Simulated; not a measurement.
**BSiH₃ (triplet): inputs that go wrong at distance B1–H4 along a hydrogen transfer = 1.430 Å**

1 input is run for BSiH₃ (triplet) as typed; the log has to tell whether the result can be used and what must change.

Method: the settings change from run to run; program: unnamed code, Gaussian basis.

## 1. The geometry

The geometry derives from fragments relaxed apart (PBE0/def2-TZVP) and kept rigid, so it is no stationary point. A hydrogen atom is moved between rigid fragments.

5 atoms, charge 0, spin multiplicity 3.

Atoms are counted from 1 here; the program's logs count them from 0.

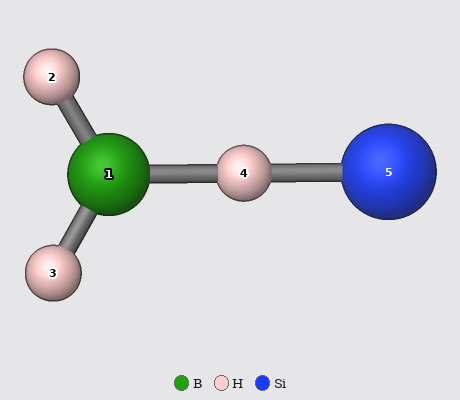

The geometry (boron green, hydrogen pink, silicon blue); atoms are numbered from 1 in the order of the file.

## 2. Input 1

The input, in.yaml:

```yaml
crystal:
  periodic: [false, false, false]
  atoms:
    - {symbol: B, position_ang: [-1.992158, 0.000000, 0.000000]}
    - {symbol: H, position_ang: [-2.588892, 1.033571, 0.000000]}
    - {symbol: H, position_ang: [-2.588892, -1.033571, 0.000000]}
    - {symbol: H, position_ang: [-0.562158, 0.000000, 0.000000]}
    - {symbol: Si, position_ang: [0.972842, 0.000000, 0.000000]}
basis:
  gaussian: {orbitals: STO-3G, fitting: {mean_field: def2-universal-jkfit}}
magnetization: {spin_polarized: false, initial_magnetization: 2}
correlation: {method: bccd, electrons: outside_noble_gas}
scf: {lower_state_search: off}
symmetry: c1
```

The run is started by

```
$ dft run in.yaml --threads 1 --pin off --events-out ev --progress --plain --max-ram 2393MiB
```

Standard output:

```text
Error: YAML parse error: error: line 14 column 1: unknown field `symmetry`, expected one of crystal, accuracy, basis, kpoints, hamiltonian, magnetization, projection, total_charge, correlation, batch, efield, external_charges, scf, relax, neb, saddle, md, ramp, phonons, dielectric, real_time, elastic, magnetic_configurations, gw, evaluate, workflow, output, checkpoint, execution
  --> <input>:14:1
   |
12 | correlation: {method: bccd, electrons: outside_noble_gas}
13 | scf: {lower_state_search: off}
14 | symmetry: c1
   | ^ unknown field `symmetry`, expected one of crystal, accuracy, basis, kpoints, hamiltonian, magnetization, projection, total_charge, correlation, batch, efield, external_charges, scf, relax, neb, saddle, md, ramp, phonons, dielectric, real_time, elastic, magnetic_configurations, gw, evaluate, workflow, output, checkpoint, execution
```

Wall time 0.03 s (1 thread of AMD EPYC 9R45, shared host).

Diagnosis: The run was refused. The input holds a key that the program doesn't read here. Fix: remove it or spell it as the reference does.

## 3. How the runs ended

```tsv
input	level	ended	cause	time
1	BCCD on ROHF/STO-3G	refused	the input holds a key that the program doesn't read here	0.03 s
```

1 refused.
